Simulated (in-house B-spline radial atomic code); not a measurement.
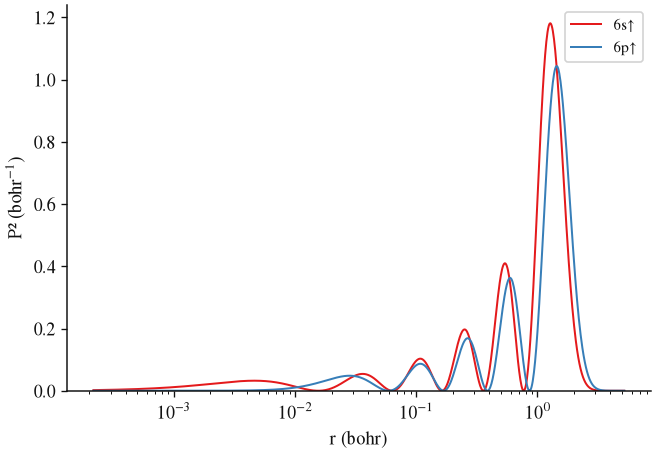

System: the U¹¹⁺ ion, configuration [Xe] 4f14 5d10 6s2 6p1 (high spin). Computed with an in-house B-spline radial code: scalar-relativistic (spin-free one-electron X2C) AM05, spin-polarised, spherical fractional occupations, Fermi nucleus, basis-set limit. Radial functions and radii carry no picture-change correction.

The plot shows the radial probability densities P² of 6p up and 6s up.

> What does the plot show?

6s up: outer maximum at 1.28 bohr, ⟨r⟩ = 1.32 bohr, 5 nodes, eigenvalue −190.2 eV; 6p up: outer maximum at 1.44 bohr, ⟨r⟩ = 1.49 bohr, 4 nodes, eigenvalue −158.0 eV.

Timing: the calculation behind this took 0.36 s of wall time on one thread (processor not recorded).
